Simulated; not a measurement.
Nudged elastic band, with input and output: C₂H₁₁B₂NSi (part 2 of 2)

Continued. System: C₂H₁₁B₂NSi. Method: RKS PBE/def2-SVP. It belongs to a series of runs on one base structure; here: band between the two ends.

Geometry of the input (Å):
```
B  -1.7170  -0.5360  -0.0914
C  -0.3070  -1.0593  0.2219
B  0.4365  -1.3219  -1.0963
N  -0.0517  -1.8369  1.3786
Si 0.5233  0.7487  0.5090
C  0.4857  2.1695  -0.7346
H  -2.6638  -0.8978  0.5876
H  -1.8961  0.2601  -0.9914
H  0.3102  -0.5666  -2.0393
H  1.1847  -2.2816  -1.1909
H  -0.5305  -1.5578  2.2369
H  0.9172  -2.1176  1.5407
H  -0.1188  1.1852  1.8035
H  1.9521  0.3992  0.8470
H  1.0136  1.9038  -1.6706
H  0.9947  3.0472  -0.2835
H  -0.5520  2.4612  -0.9871
```

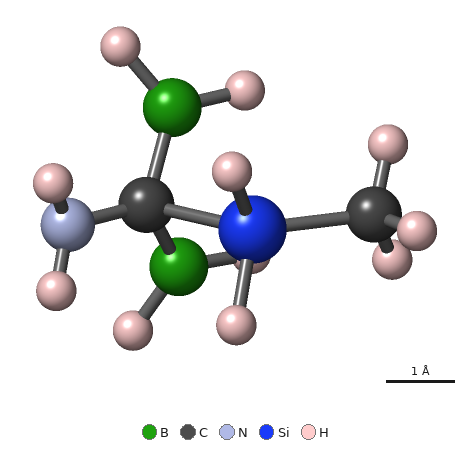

The starting structure (ball-and-stick view, seen at a tilt).

```
Total energy: -12954.80164347 eV, -476.0801793175 hartree
Atom 0 at    -1.673603    -0.522832    -0.089414 Å, force    -0.002936     0.005425     0.004759 eV/Å
Atom 1 at    -0.269827    -1.046811     0.240614 Å, force    -0.000816    -0.004765    -0.012743 eV/Å
Atom 2 at     0.435181    -1.341215    -1.089700 Å, force     0.005792    -0.001469    -0.002632 eV/Å
Atom 3 at     0.006830    -1.761721     1.414855 Å, force     0.003941    -0.000598     0.001963 eV/Å
Atom 4 at     0.518600     0.785733     0.519026 Å, force    -0.000462     0.003206     0.004509 eV/Å
Atom 5 at     0.465736     2.188673    -0.745507 Å, force    -0.001673    -0.000328    -0.000613 eV/Å
Atom 6 at    -2.625520    -0.873423     0.589914 Å, force     0.002515     0.003850     0.004822 eV/Å
Atom 7 at    -1.846045     0.260014    -1.001451 Å, force    -0.001467    -0.002126    -0.002998 eV/Å
Atom 8 at     0.347120    -0.569923    -2.023542 Å, force    -0.000533    -0.001354    -0.001289 eV/Å
Atom 9 at     1.115146    -2.348409    -1.205208 Å, force     0.000456    -0.000031     0.002021 eV/Å
Atom 10 at    -0.602460    -1.687402     2.226461 Å, force    -0.002222    -0.000901     0.000953 eV/Å
Atom 11 at     0.897217    -2.238636     1.537353 Å, force    -0.000237     0.000712     0.000553 eV/Å
Atom 12 at    -0.132973     1.233730     1.803230 Å, force    -0.001596    -0.001580     0.000036 eV/Å
Atom 13 at     1.953338     0.459489     0.849125 Å, force    -0.002385    -0.001016     0.000474 eV/Å
Atom 14 at     0.960579     1.902616    -1.693752 Å, force     0.000161    -0.000101    -0.000735 eV/Å
Atom 15 at     1.005072     3.061897    -0.321477 Å, force     0.000933     0.000587     0.001165 eV/Å
Atom 16 at    -0.573389     2.497621    -0.970327 Å, force     0.000528     0.000489    -0.000245 eV/Å
Dipole moment:     0.171695     0.046941     0.321426 e Å
this run last wrote the band of iteration 14 to [file]; this run last wrote the band within `neb.f_tol` of iteration 13 to [file]
```

**The last band as extended XYZ (Å, eV, eV/Å)**
```
17
Properties=species:S:1:pos:R:3:forces:R:3 image=0 energy=-12954.81196
B    -1.7170   -0.5360   -0.0914    0.0021   0.0071   0.0038
C    -0.3070   -1.0593    0.2219   -0.0034  -0.0084   0.0039
B     0.4365   -1.3219   -1.0963    0.0049  -0.0029   0.0033
N    -0.0517   -1.8369    1.3786   -0.0012   0.0025  -0.0034
Si    0.5233    0.7487    0.5090    0.0039   0.0042  -0.0041
C     0.4857    2.1695   -0.7346   -0.0019  -0.0004   0.0057
H    -2.6638   -0.8978    0.5876    0.0035  -0.0019  -0.0042
H    -1.8961    0.2601   -0.9914   -0.0015  -0.0016  -0.0028
H     0.3102   -0.5666   -2.0393   -0.0006  -0.0011  -0.0029
H     1.1847   -2.2816   -1.1909   -0.0063   0.0090   0.0038
H    -0.5305   -1.5578    2.2369   -0.0001   0.0003   0.0000
H     0.9172   -2.1176    1.5407    0.0018  -0.0004   0.0018
H    -0.1188    1.1852    1.8035    0.0005  -0.0018   0.0003
H     1.9521    0.3992    0.8470    0.0007  -0.0029  -0.0017
H     1.0136    1.9038   -1.6706    0.0017   0.0001  -0.0040
H     0.9947    3.0472   -0.2835   -0.0013  -0.0044   0.0021
H    -0.5520    2.4612   -0.9871   -0.0027   0.0025  -0.0016
17
Properties=species:S:1:pos:R:3:forces:R:3 image=1 energy=-12954.81191
B    -1.7033   -0.5310   -0.1013    0.0031   0.0015   0.0022
C    -0.2969   -1.0597    0.2184   -0.0032  -0.0070   0.0101
B     0.4395   -1.3384   -1.1003    0.0050   0.0041   0.0005
N    -0.0483   -1.8360    1.3785    0.0022   0.0075  -0.0018
Si    0.5185    0.7518    0.5137    0.0014  -0.0006  -0.0025
C     0.4733    2.1747   -0.7269   -0.0015  -0.0015  -0.0020
H    -2.6513   -0.8782    0.5836    0.0000   0.0014   0.0001
H    -1.8786    0.2529   -1.0126   -0.0006  -0.0010  -0.0012
H     0.3336   -0.5787   -2.0424   -0.0009  -0.0015  -0.0005
H     1.1621   -2.3166   -1.1957   -0.0003  -0.0003  -0.0013
H    -0.5372   -1.5569    2.2314   -0.0008  -0.0018  -0.0033
H     0.9224   -2.1032    1.5531   -0.0026  -0.0012  -0.0021
H    -0.1200    1.1825    1.8117   -0.0010   0.0001  -0.0002
H     1.9501    0.4065    0.8448   -0.0014  -0.0009  -0.0005
H     0.9703    1.9016   -1.6778   -0.0003   0.0003   0.0009
H     1.0120    3.0405   -0.2878    0.0005   0.0012   0.0013
H    -0.5650    2.4875   -0.9502    0.0005  -0.0003   0.0003
17
Properties=species:S:1:pos:R:3:forces:R:3 image=2 energy=-12954.81104
B    -1.6855   -0.5270   -0.0978    0.0013   0.0030   0.0036
C    -0.2814   -1.0583    0.2264   -0.0056   0.0076   0.0085
B     0.4345   -1.3432   -1.1013    0.0064  -0.0008  -0.0124
N    -0.0366   -1.8368    1.3812   -0.0040  -0.0166  -0.0033
Si    0.5123    0.7662    0.5211    0.0016  -0.0039  -0.0012
C     0.4693    2.1780   -0.7334   -0.0044  -0.0042  -0.0015
H    -2.6366   -0.8778    0.5811    0.0016   0.0069   0.0034
H    -1.8566    0.2627   -1.0046   -0.0033  -0.0037  -0.0063
H     0.3451   -0.5698   -2.0337    0.0006  -0.0031  -0.0007
H     1.1228   -2.3439   -1.2152    0.0016   0.0014  -0.0018
H    -0.5480   -1.5944    2.2311    0.0069   0.0143  -0.0020
H     0.9250   -2.1317    1.5561    0.0034   0.0158   0.0015
H    -0.1354    1.2072    1.8110   -0.0044  -0.0064   0.0013
H     1.9445    0.4346    0.8632   -0.0053  -0.0062   0.0008
H     0.9621    1.8942   -1.6834    0.0001  -0.0008   0.0031
H     1.0133    3.0458   -0.3048    0.0010  -0.0014   0.0050
H    -0.5681    2.4936   -0.9568    0.0024  -0.0018   0.0020
17
Properties=species:S:1:pos:R:3:forces:R:3 image=3 energy=-12954.80588
B    -1.6784   -0.5241   -0.0923   -0.0006   0.0034  -0.0013
C    -0.2757   -1.0542    0.2361   -0.0001   0.0013   0.0004
B     0.4359   -1.3404   -1.0932   -0.0013  -0.0040  -0.0099
N    -0.0221   -1.8122    1.3941   -0.0201  -0.0416  -0.0162
Si    0.5162    0.7777    0.5186   -0.0041  -0.0052  -0.0010
C     0.4669    2.1847   -0.7420   -0.0018  -0.0033   0.0012
H    -2.6311   -0.8769    0.5839   -0.0010   0.0080   0.0046
H    -1.8481    0.2641   -1.0003   -0.0022  -0.0004  -0.0023
H     0.3476   -0.5664   -2.0249    0.0036   0.0013  -0.0009
H     1.1182   -2.3453   -1.2095    0.0048   0.0023  -0.0020
H    -0.5759   -1.6445    2.2329    0.0162   0.0280   0.0049
H     0.9113   -2.1899    1.5499    0.0110   0.0312   0.0091
H    -0.1308    1.2244    1.8065   -0.0023  -0.0078   0.0013
H     1.9503    0.4506    0.8542   -0.0040  -0.0065   0.0034
H     0.9610    1.8999   -1.6910    0.0002  -0.0018   0.0023
H     1.0073    3.0564   -0.3165    0.0006  -0.0032   0.0043
H    -0.5717    2.4956   -0.9666    0.0011  -0.0017   0.0020
17
Properties=species:S:1:pos:R:3:forces:R:3 image=4 energy=-12954.80160
B    -1.6736   -0.5228   -0.0894   -0.0029   0.0054   0.0048
C    -0.2698   -1.0468    0.2406   -0.0008  -0.0048  -0.0127
B     0.4352   -1.3412   -1.0897    0.0058  -0.0015  -0.0026
N     0.0068   -1.7617    1.4149    0.0039  -0.0006   0.0020
Si    0.5186    0.7857    0.5190   -0.0005   0.0032   0.0045
C     0.4657    2.1887   -0.7455   -0.0017  -0.0003  -0.0006
H    -2.6255   -0.8734    0.5899    0.0025   0.0039   0.0048
H    -1.8460    0.2600   -1.0015   -0.0015  -0.0021  -0.0030
H     0.3471   -0.5699   -2.0235   -0.0005  -0.0014  -0.0013
H     1.1151   -2.3484   -1.2052    0.0005   0.0000   0.0020
H    -0.6025   -1.6874    2.2265   -0.0022  -0.0009   0.0010
H     0.8972   -2.2386    1.5374   -0.0002   0.0007   0.0006
H    -0.1330    1.2337    1.8032   -0.0016  -0.0016   0.0000
H     1.9533    0.4595    0.8491   -0.0024  -0.0010   0.0005
H     0.9606    1.9026   -1.6938    0.0002  -0.0001  -0.0007
H     1.0051    3.0619   -0.3215    0.0009   0.0006   0.0012
H    -0.5734    2.4976   -0.9703    0.0005   0.0005  -0.0002
17
Properties=species:S:1:pos:R:3:forces:R:3 image=5 energy=-12954.80705
B    -1.6737   -0.5245   -0.0881    0.0025   0.0013   0.0030
C    -0.2666   -1.0373    0.2425    0.0093   0.0120   0.0121
B     0.4346   -1.3407   -1.0869   -0.0008  -0.0026  -0.0015
N     0.0366   -1.7069    1.4380    0.0436   0.0737   0.0227
Si    0.5237    0.7905    0.5227    0.0032   0.0083   0.0024
C     0.4665    2.1890   -0.7465   -0.0026  -0.0001  -0.0022
H    -2.6246   -0.8816    0.5898    0.0051   0.0017   0.0100
H    -1.8501    0.2565   -1.0011   -0.0068  -0.0088  -0.0038
H     0.3431   -0.5746   -2.0247   -0.0014  -0.0090  -0.0030
H     1.1132   -2.3494   -1.1998    0.0036  -0.0012   0.0090
H    -0.6223   -1.7178    2.2134   -0.0300  -0.0441  -0.0207
H     0.8796   -2.2707    1.5220   -0.0258  -0.0456  -0.0216
H    -0.1315    1.2403    1.8031   -0.0044   0.0062  -0.0003
H     1.9588    0.4637    0.8456    0.0037   0.0051  -0.0039
H     0.9607    1.9020   -1.6949   -0.0001   0.0001  -0.0004
H     1.0061    3.0632   -0.3244    0.0003   0.0029  -0.0016
H    -0.5729    2.4978   -0.9706    0.0007   0.0001  -0.0003
17
Properties=species:S:1:pos:R:3:forces:R:3 image=6 energy=-12954.82135
B    -1.6729   -0.5254   -0.0859    0.0068  -0.0007   0.0083
C    -0.2618   -1.0263    0.2447    0.0146   0.0254   0.0159
B     0.4358   -1.3404   -1.0837   -0.0025  -0.0057   0.0045
N     0.0642   -1.6591    1.4601    0.0601   0.0987   0.0387
Si    0.5288    0.7958    0.5283    0.0094   0.0144   0.0097
C     0.4669    2.1894   -0.7461   -0.0032  -0.0014  -0.0026
H    -2.6217   -0.8865    0.5931    0.0091  -0.0029   0.0132
H    -1.8550    0.2515   -1.0014   -0.0114  -0.0149  -0.0037
H     0.3409   -0.5812   -2.0270   -0.0020  -0.0152  -0.0041
H     1.1135   -2.3505   -1.1929    0.0029  -0.0013   0.0170
H    -0.6407   -1.7493    2.1907   -0.0388  -0.0651  -0.0473
H     0.8553   -2.3002    1.5016   -0.0511  -0.0618  -0.0401
H    -0.1318    1.2475    1.8042   -0.0027   0.0159   0.0010
H     1.9645    0.4696    0.8441    0.0104   0.0139  -0.0045
H     0.9610    1.9020   -1.6945   -0.0005  -0.0013  -0.0012
H     1.0065    3.0643   -0.3254   -0.0009   0.0037  -0.0042
H    -0.5727    2.4983   -0.9697   -0.0005  -0.0015  -0.0006
17
Properties=species:S:1:pos:R:3:forces:R:3 image=7 energy=-12954.83649
B    -1.6705   -0.5252   -0.0820    0.0087  -0.0035   0.0092
C    -0.2543   -1.0114    0.2488    0.0106   0.0273   0.0025
B     0.4380   -1.3395   -1.0790   -0.0018  -0.0073   0.0124
N     0.0853   -1.6249    1.4783    0.0331   0.0569   0.0316
Si    0.5361    0.8046    0.5365    0.0113   0.0176   0.0140
C     0.4668    2.1898   -0.7462   -0.0002   0.0015  -0.0013
H    -2.6153   -0.8932    0.5994    0.0122  -0.0062   0.0138
H    -1.8624    0.2447   -1.0015   -0.0122  -0.0133   0.0004
H     0.3409   -0.5906   -2.0301    0.0007  -0.0143  -0.0059
H     1.1128   -2.3528   -1.1811   -0.0005  -0.0010   0.0204
H    -0.6587   -1.7805    2.1604   -0.0289  -0.0509  -0.0502
H     0.8258   -2.3279    1.4765   -0.0454  -0.0480  -0.0401
H    -0.1298    1.2601    1.8072    0.0042   0.0224   0.0039
H     1.9730    0.4813    0.8453    0.0147   0.0209   0.0006
H     0.9607    1.9007   -1.6941   -0.0010  -0.0033  -0.0021
H     1.0057    3.0671   -0.3290   -0.0027   0.0043  -0.0084
H    -0.5733    2.4970   -0.9693   -0.0028  -0.0032  -0.0011
17
Properties=species:S:1:pos:R:3:forces:R:3 image=8 energy=-12954.84626
B    -1.6671   -0.5244   -0.0772    0.0050   0.0016   0.0094
C    -0.2458   -0.9950    0.2543    0.0022   0.0236  -0.0188
B     0.4410   -1.3374   -1.0728    0.0029  -0.0031   0.0118
N     0.0937   -1.6128    1.4872    0.0141   0.0166   0.0234
Si    0.5454    0.8175    0.5456    0.0074   0.0055   0.0138
C     0.4666    2.1913   -0.7480   -0.0026   0.0028  -0.0013
H    -2.6049   -0.9048    0.6073    0.0081  -0.0078   0.0070
H    -1.8726    0.2416   -0.9970   -0.0074  -0.0057   0.0027
H     0.3473   -0.5999   -2.0332    0.0036  -0.0070  -0.0031
H     1.1093   -2.3564   -1.1631   -0.0043  -0.0019   0.0128
H    -0.6779   -1.8103    2.1285   -0.0200  -0.0281  -0.0262
H     0.7964   -2.3544    1.4490   -0.0210  -0.0308  -0.0234
H    -0.1215    1.2796    1.8132    0.0081   0.0174   0.0027
H     1.9843    0.5007    0.8510    0.0090   0.0179   0.0036
H     0.9589    1.8972   -1.6952   -0.0011  -0.0038  -0.0029
H     1.0031    3.0738   -0.3389   -0.0024   0.0063  -0.0097
H    -0.5753    2.4930   -0.9702   -0.0016  -0.0037  -0.0019
17
Properties=species:S:1:pos:R:3:forces:R:3 image=9 energy=-12954.85072
B    -1.6631   -0.5233   -0.0742   -0.0005   0.0022   0.0085
C    -0.2382   -0.9785    0.2630    0.0040  -0.0018  -0.0183
B     0.4444   -1.3302   -1.0642   -0.0120  -0.0069  -0.0011
N     0.0940   -1.6142    1.4927    0.0059   0.0065   0.0107
Si    0.5572    0.8299    0.5548    0.0081   0.0078   0.0038
C     0.4649    2.1907   -0.7521   -0.0009   0.0014   0.0013
H    -2.5965   -0.9269    0.6034    0.0024  -0.0060   0.0010
H    -1.8793    0.2486   -0.9864   -0.0012  -0.0005   0.0021
H     0.3584   -0.6000   -2.0306    0.0085   0.0028   0.0026
H     1.0994   -2.3584   -1.1471   -0.0001   0.0005   0.0070
H    -0.6964   -1.8354    2.1041   -0.0093  -0.0110  -0.0076
H     0.7702   -2.3794    1.4264   -0.0095  -0.0100  -0.0094
H    -0.1039    1.3012    1.8220    0.0058   0.0085   0.0016
H     1.9987    0.5214    0.8560    0.0039   0.0094   0.0051
H     0.9547    1.8899   -1.6985   -0.0014  -0.0045   0.0001
H     0.9965    3.0820   -0.3561   -0.0023   0.0038  -0.0059
H    -0.5802    2.4821   -0.9733   -0.0015  -0.0022  -0.0014
17
Properties=species:S:1:pos:R:3:forces:R:3 image=10 energy=-12954.85179
B    -1.6584   -0.5231   -0.0690    0.0012   0.0038  -0.0081
C    -0.2299   -0.9656    0.2721   -0.0002  -0.0034   0.0022
B     0.4396   -1.3239   -1.0602   -0.0032   0.0071  -0.0017
N     0.0947   -1.6195    1.4961    0.0034   0.0024   0.0042
Si    0.5669    0.8425    0.5647   -0.0031  -0.0093  -0.0047
C     0.4659    2.1875   -0.7578   -0.0010   0.0012   0.0002
H    -2.5897   -0.9544    0.5944    0.0044  -0.0001   0.0016
H    -1.8819    0.2613   -0.9684   -0.0007   0.0003  -0.0004
H     0.3689   -0.5879   -2.0234    0.0007  -0.0018  -0.0013
H     1.0740   -2.3648   -1.1473   -0.0021   0.0022   0.0031
H    -0.7066   -1.8541    2.0888   -0.0001  -0.0011   0.0002
H     0.7554   -2.3971    1.4108    0.0003  -0.0010   0.0003
H    -0.0920    1.3235    1.8292   -0.0010   0.0016   0.0021
H     2.0095    0.5430    0.8699    0.0019  -0.0004   0.0011
H     0.9653    1.8798   -1.6970    0.0000  -0.0010   0.0012
H     0.9814    3.0927   -0.3725    0.0000  -0.0007  -0.0004
H    -0.5819    2.4597   -0.9902   -0.0006   0.0000   0.0004
```

**Results in brief**

- outcome: converged
- highest image above the start: 0.010 eV
- highest image above the end: 0.050 eV
- hardware: 2 threads of Arm Neoverse V2, 24 GiB of memory available, shared host
- wall time: 6.2 min (CPU time 12 min)
- peak memory: 0.21 GiB

Whether the highest image is a saddle point, and of what order, was not checked.
